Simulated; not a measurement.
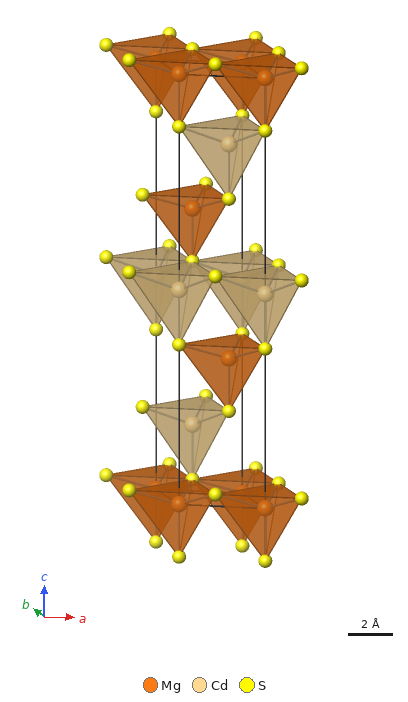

*The input geometry (polyhedral view of the cell 3 times as large as that of the calculation, set on its symmetry axes, seen slightly off an axis; polyhedra are completed across the faces of the cell).*

# MgCdS₂: single-point calculation

MgCdS₂ (R3m, 4 atoms in the cell), computed with DFT, HSE06, plane waves, PAW, no spin polarisation (unnamed code).

The structure was built on a prototype by a generator; it need not be a known phase. The geometry comes from this level: r2SCAN.

## Input file
```yaml
crystal:
  lattice:
    - [2.040929742, 1.1783313359, 6.6561560495]
    - [-2.040929742, 1.1783313359, 6.6561560495]
    - [0.0, -2.3566626719, 6.6561560495]
  atoms:
    - { symbol: Mg, position: [1.000946178, 0.000946178, 0.000946178] }
    - { symbol: Cd, position: [0.4990168109, 0.4990168109, 0.4990168109] }
    - { symbol: S, position: [0.3716237048, 0.3716237048, 0.3716237048] }
    - { symbol: S, position: [0.8784133063, 0.8784133063, 0.8784133063] }
kpoints:
  mp_grid: { grid: [4, 4, 4] }
  band_path:
    path:
      - [0.0, 0.0, 0.0]
      - [-0.5, -0.5, -0.5]
      - [-0.5, -0.1875594647, -0.8124405353]
      - [-0.1875594647, 0.1875594647, -0.5]
      - [0.0, 0.0, -0.5]
      - [0.0, 0.3437797323, -0.3437797323]
      - [-0.3437797323, 0.0, -0.6562202677]
      - [-0.5, 0.0, -0.5]
    npoints: 1
hamiltonian:
  xc: hse06
scf:
  occupations: { method: fixed }
  n_extra_bands: 5
output:
  forces: true
  stress: true
  eigenvalues: true
```

Launched with:
```bash
dft run input.yaml --threads 4 --pin off --max-ram 5529MiB --backend cpu --events-out ev --progress --plain --runs-dir out
```

## The program's output
```
Warning: output.stress: scf.convergence.dr2_threshold = 1e-7 eV (the SCF's general default) is looser than the 4e-10 eV advised for a printed stress (1e-10 eV for each atom of the cell: 4). What an SCF threshold leaves in a stress goes as its square root, and in the free energy as the threshold itself, and one threshold admits the most on a small cell: of the crystals measured, under no hybrid functional and no lock of the moments, on runs that ended without the residual-converged pass, on stresses that held no estimate of that error, the worst erred by over 100 MPa in a component at 1e-7 eV an atom and by under 5 at 1e-10. Set scf.convergence.dr2_threshold to 4e-10 eV or tighter. The threshold is an SCF's pass mark: one that does not reach it within its budget of iterations ends unconverged, or closes short of it on a stop that the run arms, and scf.convergence.dr2_threshold's page says what that costs each kind of run
Warning: output.stress: scf.exx.energy_threshold = 1e-6 eV is looser than the 4e-8 eV advised for a stress under a hybrid functional (1e-8 eV for each atom of the cell: 4). Every SCF of the exchange loop can meet its threshold on dr2 while the loop round them stops early: no threshold on dr2 bounds what that leaves in the stress. Set scf.exx.energy_threshold to 4e-8 eV or tighter. The threshold is the loop's pass mark: a loop that does not reach it within its budget of cycles ends unconverged, and scf.exx.energy_threshold's page has the law
basis.fft_grid_basis auto: the FFT boxes are laid along the combinations [[1, 0, -1], [0, 1, -1], [0, 0, 1]] of the cell's own vectors, 4.082, 4.082 and 7.061 Å long. The dense box has 30×30×48 points. Along the cell's own vectors, as sized, it would have 48×48×48, 2.56 times as many. Of the 6 symmetry operations that the crystal satisfies within crystal.symmetry.tolerance (time reversal apart; of a slab, those that keep its plane) the dense box along the cell's own vectors carries 6, and the one as laid loses 4 of those. basis.fft_grid_basis: typed keeps the cell's own vectors: state it where this run's energies or levels are differenced outside the engine with another run's, or held beside a run that keeps those vectors.
scf.n_extra_bands = 5 over 21 filled bands (N_el = 42.0): the run solves 26 bands
Engine: dft, aarch64-unknown-linux-gnu
Pseudopotentials: kind: paw
Pseudopotential: Mg, paw, valence charge 10, recommended cutoff 420 eV (normal), Mg.paw
Pseudopotential: Cd, paw, valence charge 20, recommended cutoff 420 eV (normal), Cd.paw
Pseudopotential: S, paw, valence charge 6, recommended cutoff 420 eV (normal), S.paw
Functional definition: HSE06
  parameter a = 0.25
  parameter omega = 0.11/bohr
  exchange = pbe_x - a*pbe_x_sr(omega) + a*exact_x_sr(omega)
  correlation = pbe_c
davidson cushion auto → on  (no smearing: the cushion is to keep the highest requested band from converging to the state above it; pin scf.eigensolver.cushion to override)
Crystal: 4 atoms, lattice volume = 96.044 Å³
Basis set: ecut = 420 eV, 1901 PW (Γ), FFT grids on a1−a3, a2−a3, a3, exchange–correlation on 60×60×96 points (8 copies of the dense FFT grid, shifted against one another)
Bands: 26, of which v1, the nominal top of the filled ones, is band 21 counted from 1 (20 counted from 0)
Symmetry: 6 space group operations
Space group: R3m (ITA 160), of the structure as read, at distance tolerance 4.6e-5 Å
k-points: 13 of 64 (time reversal used)
Non-local potential: Mg, projectors of the file, l = 0: 3, l = 1: 2, l = 2: 1
Non-local potential: Cd, projectors of the file, l = 0: 3, l = 1: 2, l = 2: 2, l = 3: 1
Non-local potential: S, projectors of the file, l = 0: 2, l = 1: 2, l = 2: 2
PAW form: soft (Blöchl's): semilocal exchange-correlation on the pseudo side does not see the compensation charge
PAW frozen core: Mg, regenerated for the run's functional, and the local potential with it (the file was generated under x = pbe(κ = 0.804, μ = 0.2195149727645171), c = pbe(β = 0.06672455060314922))
PAW frozen core: Cd, regenerated for the run's functional, and the local potential with it (the file was generated under x = pbe(κ = 0.804, μ = 0.2195149727645171), c = pbe(β = 0.06672455060314922))
PAW frozen core: S, regenerated for the run's functional, and the local potential with it (the file was generated under x = pbe(κ = 0.804, μ = 0.2195149727645171), c = pbe(β = 0.06672455060314922))
PAW one-centre angular grid: Mg, 110 points (default); XC on 96 Gauss nodes
PAW one-centre angular grid: Cd, 590 points (default); XC on 64 Gauss nodes
PAW one-centre angular grid: S, 110 points (default); XC on 64 Gauss nodes
Initial density: superposition of atomic densities (neutral atoms: chi_scale 0, normalization atom), corrected by the library's trained network
Initial wavefunctions: pseudopotential atomic-orbital guess
Functional: x = pbe(κ = 0.804, μ = 0.2195149727645171), c = pbe(β = 0.06672455060314922), warm-up for x = pbe(κ = 0.804, μ = 0.2195149727645171) + 0.25 (exact − pbe) at short range (hse, ω = 0.20786987370883472 Å⁻¹), c = pbe(β = 0.06672455060314922); HSE06 as pw.x's `hse` composes it (authors' and Libxc's form: `xc: wpbeh`)
SCF iter   1: F=—  HF=-11986.497954 eV  |F-HF|=—  |Δ(HF+E_count)|=         —  Δρ=8.54e-4  dr2=1.18e-3  ethr=1.77e-3  ⟨swp⟩=10.4  Hψ=1682  notcnv=0
preconditioner: auto → none  [insulator: Δε(μ)=1.893 eV  Ē_g=11.000 eV  n_scr=28 (ndim 8)  ℏωp=19.3 eV  f_vac=0.081]
SCF iter   2: F=-11986.497900 eV  HF=-11986.497972 eV  |F-HF|=7.21e-5  |Δ(HF+E_count)|=   1.81e-5  Δρ=3.78e-4  dr2=1.58e-4  ethr=2.81e-6  ⟨swp⟩=5.3  Hψ=1202  notcnv=0  defer=8
SCF 1 stopped early in 2 iterations: F = -11986.497900 eV  dr2 = 1.58e-4
  greatest PAW one-centre occupation: 1.000 electrons in one spin orbital (limit 2), on the Cd atom at site 1 (counted from 0), in its partial waves of l = 0
Initial density: handed on by an earlier stage of this run
Initial wavefunctions: those handed on with the density
Functional: x = pbe(κ = 0.804, μ = 0.2195149727645171) + 0.25 (exact − pbe) at short range (hse, ω = 0.20786987370883472 Å⁻¹), c = pbe(β = 0.06672455060314922); HSE06 as pw.x's `hse` composes it (authors' and Libxc's form: `xc: wpbeh`)
Exchange kernel: α = 0.2500, screened, ω = 0.2079 Å⁻¹, Wigner–Seitz truncation, v(0) = 1037.4372 eV·Å³, q-mesh 4×4×4, nearest image of the exchange supercell L = 16.33 Å, pair-density grid 24×24×45, without the augmentation charges, whose exchange is taken in its separable form by FFT convolution over the k-point mesh (the finest that the files' search goes to), smooth part of the exact exchange by density-matrix convolution
Frozen-core exchange: fock
SCF iter   1: F=—  HF=-11991.885662 eV  |F-HF|=—  |Δ(HF+E_count)|=         —  Δρ=5.51e-3  dr2=2.18e-2  ethr=3.76e-6  ⟨swp⟩=7.3  Hψ=1660  notcnv=0
preconditioner: auto → none  [insulator: Δε(μ)=2.921 eV  Ē_g=12.860 eV  n_scr=28 (ndim 8)  ℏωp=19.3 eV  f_vac=0.081]
SCF iter   2: F=—  HF=-11991.878985 eV  |F-HF|=—  |Δ(HF+E_count)|=   6.68e-3  Δρ=1.99e-3  dr2=2.79e-3  ethr=3.76e-6  ⟨swp⟩=4.0  Hψ=1174  notcnv=0
SCF iter   3: F=—  HF=-11991.887810 eV  |F-HF|=—  |Δ(HF+E_count)|=   8.82e-3  Δρ=1.28e-3  dr2=1.12e-3  ethr=3.76e-6  ⟨swp⟩=4.0  Hψ=1073  notcnv=0
iter 4 solved again at ethr=1.21e-7 eV; its pass at ethr=2.56e-6 eV (dr2=5.08e-5 eV) is discarded
SCF iter   4: F=—  HF=-11991.887537 eV  |F-HF|=—  |Δ(HF+E_count)|=   2.74e-4  Δρ=2.92e-4  dr2=6.20e-5  ethr=1.21e-7  ⟨swp⟩=2.9  Hψ=1580  notcnv=0
SCF iter   5: F=—  HF=-11991.887666 eV  |F-HF|=—  |Δ(HF+E_count)|=   1.29e-4  Δρ=1.40e-4  dr2=1.54e-5  ethr=1.17e-7  ⟨swp⟩=4.1  Hψ=994  notcnv=0
SCF iter   6: F=-11991.887661 eV  HF=-11991.887662 eV  |F-HF|=1.14e-6  |Δ(HF+E_count)|=   3.73e-6  Δρ=1.92e-5  dr2=9.64e-7  ethr=3.49e-8  ⟨swp⟩=3.0  Hψ=863  notcnv=0
SCF 2 stopped early in 6 iterations: F = -11991.887661 eV  dr2 = 9.64e-7
  Residual-converged pass: ⟨swp⟩=4.0  Hψ=1047  notcnv=0  max |occ|·‖R‖ = 6.6e-6 eV (tolerance 6.7e-6 eV)  dr2=9.73e-7  dr2_onsite=1.44e-8  max |Δocc| = 0.0e0
  greatest PAW one-centre occupation: 1.001 electrons in one spin orbital (limit 2), on the Cd atom at site 1 (counted from 0), in its partial waves of l = 1
hybrid outer 1: dexx = +1.031e-2 eV, tail = 5.02e-5 eV
Exchange kernel: α = 0.2500, screened, ω = 0.2079 Å⁻¹, Wigner–Seitz truncation, v(0) = 1037.4372 eV·Å³, q-mesh 4×4×4, nearest image of the exchange supercell L = 16.33 Å, pair-density grid 24×24×45, without the augmentation charges, whose exchange is taken in its separable form by FFT convolution over the k-point mesh (the finest that the files' search goes to), smooth part of the exact exchange by density-matrix convolution
Frozen-core exchange: fock
SCF iter   1: F=—  HF=-11991.887627 eV  |F-HF|=—  |Δ(HF+E_count)|=         —  Δρ=4.11e-5  dr2=6.32e-7  ethr=5.97e-7  ⟨swp⟩=3.1  Hψ=788  notcnv=0
preconditioner: auto → none  [insulator: Δε(μ)=2.953 eV  Ē_g=12.818 eV  n_scr=28 (ndim 8)  ℏωp=19.3 eV  f_vac=0.086]
SCF iter   2: F=—  HF=-11991.887627 eV  |F-HF|=—  |Δ(HF+E_count)|=   1.57e-7  Δρ=1.64e-5  dr2=1.23e-7  ethr=1.43e-9  ⟨swp⟩=4.0  Hψ=1111  notcnv=0
SCF iter   3: F=—  HF=-11991.887627 eV  |F-HF|=—  |Δ(HF+E_count)|=   1.03e-8  Δρ=4.18e-6  dr2=5.33e-8  ethr=2.15e-10  ⟨swp⟩=3.2  Hψ=964  notcnv=0
SCF iter   4: F=—  HF=-11991.887627 eV  |F-HF|=—  |Δ(HF+E_count)|=   1.59e-7  Δρ=2.72e-6  dr2=4.78e-9  ethr=7.31e-11  ⟨swp⟩=5.1  Hψ=1128  notcnv=0  defer=4
SCF iter   5: F=-11991.887627 eV  HF=-11991.887627 eV  |F-HF|=1.46e-11  |Δ(HF+E_count)|=   1.87e-9  Δρ=4.49e-7  dr2=4.44e-10  ethr=8.67e-12  ⟨swp⟩=3.2  Hψ=963  notcnv=0  defer=2
SCF 3 converged in 5 iterations: F = -11991.887627 eV  dr2 = 4.44e-10
  Residual-converged pass: ⟨swp⟩=3.0  Hψ=762  notcnv=0  max |occ|·‖R‖ = 5.9e-7 eV (tolerance 6.3e-7 eV)  dr2=4.43e-10  dr2_onsite=9.41e-12  max |Δocc| = 0.0e0
```

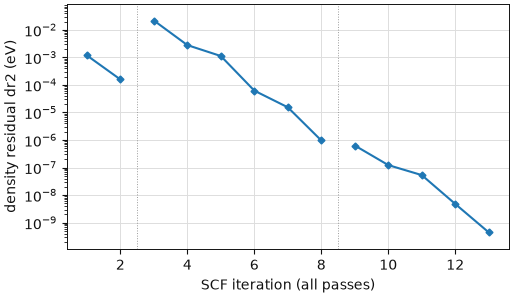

*Convergence of the self-consistent field: density residual dr2 against the SCF iteration. The run starts with a semilocal functional; after that each stretch between dotted lines is one SCF of the hybrid functional between two exact rebuilds of the exchange operator by the outer loop. Early passes are stopped at a loose threshold.*

The passes take 2, 6 and 5 iterations.

```
hybrid outer 2: dexx = +2.944e-7 eV, tail = 3.26e-8 eV, Δε = 2.49e-3 eV (about 9.40e-5 eV left of the loop's levels), ΔF = 1.25e-3 eV/Å (tail 6.84e-4)
the search or the solves at the SCF's close seem to have found levels that the self-consistency loop had missed (the run counts 1). By its estimate they hold under 1e-12 electrons; where the run keeps them, the occupations were computed again with them
NSCF: frozen V_eff on 8 k-points
hybrid SCF converged: 2 outer / 11 inner (+2 warm-up), last move |dexx| = 2.94e-7 eV, tail = 3.26e-8 eV
Stability not checked: this state was not tested for a lower state beside it, because the functional holds exact exchange (a hybrid, or Hartree-Fock), whose exchange loop this test does not read (fock_operator; see scf.lower_state_search)
Free energy (F): -11991.887627 eV
Frozen-core exchange: fock
Harris-Foulkes:  -11991.887627 eV  (|F-HF|=1.46e-11)
Internal energy: -11991.887627 eV  (E = F + TS)
E sigma→0 (E₀):  -11991.887627 eV
Fermi energy:    4.513504 eV
--- Per-component energies (eV) ---
  E_band       = -998.596145
  E_kinetic    = 796.362036
  E_local      = -6179.419227  (includes V_loc(G=0)·N_el)
  E_nonlocal   = 185.604142
  E_hartree    = 2661.962093
  E_xc         = -321.361615
  E_vxc        = -347.032861  (∫ρ·V_xc dr)
  E_exx        = -162.571319  (= α·E_x^exact, valence–valence)
  E_paw        = -5499.415340  (= ΣΔE_a)
  E_vpaw       = -452.893574  (= ΣTr[D̂ρ^β])
  E_aug_tail   = 0.000011  (compensation charges beyond the density's cutoff)
  E_ewald      = -3472.224823
  E_core_change = -0.823583  (= ΣΔE_core)
  E_smearing   = -0.000000  (= −TS)
  E_closure    = -0.000000  (closes the sum)
  Σ components = -11991.887627   (vs F -11991.887627, Δ=0.00e0)
--- Forces (eV/Å), atoms counted from 1 ---
  atom   1  Mg     0.00000000     0.00000000    -0.01786448
  atom   2  Cd     0.00000000    -0.00000000     0.00794814
  atom   3  S     -0.00000000    -0.00000000     0.00954454
  atom   4  S      0.00000000    -0.00000000     0.00024947
  max |Σ_I F_I| component: 1.22e-4 eV/Å
--- Stress (GPa, compression-positive) ---
        0.236612       0.000000       0.000000
        0.000000       0.236612       0.000000
        0.000000       0.000000       0.065229
  P = ⅓ Tr σ = 0.1795 GPa (1.795 kbar)
--- Band table (eV; the first three rows and the last of 13) ---
  k-point 0: bands = ["-101.5754", "-74.8339", "-61.3095", "-61.3095", "-61.3062", "-39.7334", "-39.7274", "-39.7274", "-8.6470", "-8.0448", "-4.0435", "-4.0435", "-3.6931", "-3.6514", "-3.6514", "0.2856", "3.4595", "3.4595", "4.2865", "4.5135", "4.5135", "7.4662", "9.5824", "12.5760", "12.6487", "12.6487"]
  k-point 1: bands = ["-101.5753", "-74.8339", "-61.3096", "-61.3095", "-61.3062", "-39.7333", "-39.7283", "-39.7277", "-8.3951", "-7.9426", "-3.9575", "-3.9118", "-3.7125", "-3.6381", "-3.5556", "0.7718", "2.1513", "2.5060", "3.2022", "3.8446", "3.9438", "9.3105", "10.5688", "11.4379", "12.2343", "13.1366"]
  k-point 2: bands = ["-101.5753", "-74.8338", "-61.3097", "-61.3095", "-61.3061", "-39.7333", "-39.7293", "-39.7280", "-8.1021", "-7.8608", "-3.8933", "-3.8424", "-3.6430", "-3.5948", "-3.3439", "0.6418", "1.1110", "2.3930", "2.6842", "2.9921", "3.4168", "10.0864", "10.1858", "11.2180", "12.0552", "13.2041"]
  k-point 12: bands = ["-101.5753", "-74.8339", "-61.3095", "-61.3095", "-61.3062", "-39.7334", "-39.7274", "-39.7274", "-8.4427", "-8.2661", "-4.0439", "-4.0439", "-3.8408", "-3.6506", "-3.6506", "1.5440", "2.4761", "3.5198", "3.5198", "4.4123", "4.4123", "8.8410", "9.5984", "11.9787", "12.9949", "12.9949"]
```

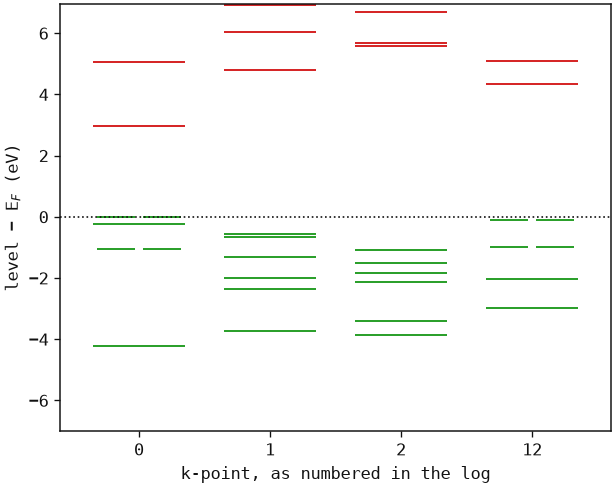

*Kohn–Sham levels near the Fermi level (dotted) at the few k-points that the log prints; levels within 0.02 eV of each other stand side by side.*

Among these points the highest filled and lowest empty levels are 2.95 eV apart, which is the gap on the mesh.

## Key numbers

```tsv
quantity	value
outcome	converged
space group (tolerance 0.01 Å)	R3m (160)
electrons treated	42
free energy	−11991.8876 eV
Fermi energy	4.514 eV
gap on the k-point mesh	2.95 eV
pressure	0.18 GPa
largest force (length of the vector)	0.018 eV/Å
hardware	4 threads of Arm Neoverse V1, 24 GiB of memory available, shared host
wall time	51 s (CPU time 3.1 min)
peak memory	1.5 GiB
```

## Remarks

The program warns: the exchange loop's threshold is looser than advised for the stress; the SCF threshold is looser than advised for the printed stress.
